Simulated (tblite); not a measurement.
C₃H₉BFSi: frequency calculation

- system: C₃H₉BFSi, multiplicity 2, SMILES B[SiH]CCCF
- method: GFN2-xTB harmonic vibrations, gas phase (tblite 0.8.0)

It belongs to a series of runs on one base structure; here: H removed from Si.

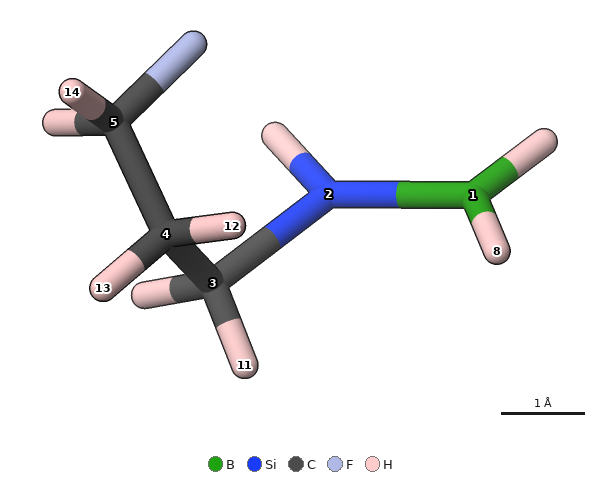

The structure (stick view, seen at a tilt; atoms are numbered from 1 in the order of the input). Bond lengths as drawn: B–H 1.18 Å, B–Si 1.88 Å, C–C 1.52 to 1.53 Å, C–F 1.38 Å, C–H 1.09 Å, C–Si 1.93 Å and H–Si 1.48 Å.

## Input
```
{"job": {"kind": "ir", "xc": "GFN2-xTB", "basis": "xTB"}, "charge": 0, "multiplicity": 2}
B      2.769777    -0.077105     0.302308
Si     1.300382     0.827307    -0.440106
C     -0.106425    -0.082745    -1.389402
C     -1.083759    -0.779546    -0.444035
C     -1.806672     0.200195     0.463878
F     -0.930978     0.755965     1.372667
H      3.632277     0.499819     0.855571
H      2.869529    -1.247281     0.208504
H      0.899927     2.246707    -0.498790
H     -0.667236     0.593002    -2.040120
H      0.331547    -0.844804    -2.037575
H     -0.547099    -1.497929     0.179466
H     -1.843321    -1.326374    -1.009512
H     -2.587879    -0.293860     1.050598
H     -2.234484     1.034639    -0.101017
```

The first line tells a small driver script what to run in tblite; the rest is the geometry in Å.

Launch command:
```bash
OMP_NUM_THREADS=1 python <driver script> task.json out
```

## Log
```
mode    cm-1     km/mol
  1      50.7      0.29
  2      66.5      2.64
  3     115.4     12.76
  4     152.3      6.90
  5     232.3      4.87
  6     272.1      1.97
  7     317.8      3.01
  8     437.2     13.05
  9     477.4     21.04
 10     624.0     57.27
 11     658.0      8.65
 12     679.2     53.43
 13     729.7     74.58
 14     781.9     48.64
 15     871.6     31.43
 16     888.3     51.34
 17     906.5     26.98
 18    1000.9      5.18
 19    1031.4     43.75
 20    1109.7     25.22
 21    1162.6     11.93
 22    1187.3      0.23
 23    1193.0     18.70
 24    1238.9      5.87
 25    1294.1      0.94
 26    1327.7      6.53
 27    1348.2      3.70
 28    1448.7      1.21
 29    1475.6      1.75
 30    1488.9      0.54
 31    2167.2    340.92
 32    2557.0    122.76
 33    2589.1    163.70
 34    2946.4     20.57
 35    2950.6     15.24
 36    2953.7     26.58
 37    2959.1     87.93
 38    2974.1     33.57
 39    2988.1     43.77
```

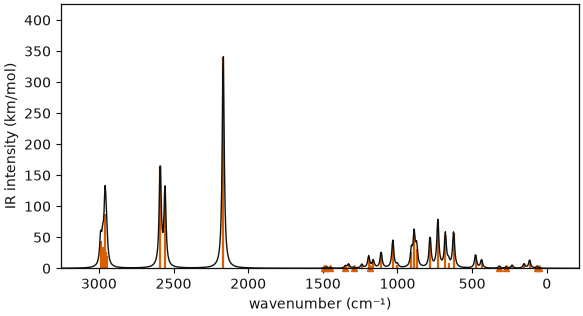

Harmonic infrared spectrum, unscaled: sticks (degenerate modes added up, dark ones marked on the axis) with a Lorentzian envelope of 16 cm⁻¹ full width, scaled to the tallest stick. 39 modes from 51 to 2988 cm⁻¹, none imaginary. The strongest line is at 2167 cm⁻¹ (341 km/mol).

## Key numbers

| quantity | value |
| --- | --- |
| outcome | converged |
| total energy | −507.5308 eV |
| zero-point energy | 70.9830 kcal/mol |
| hardware | 1 CPU thread, shared host |
| peak memory | 0.18 GiB |

Timing: the GFN2-xTB harmonic vibrations run behind this (15 atoms in its input) took 0.35 s on one thread of Arm Neoverse V2. The machine was shared with other jobs.
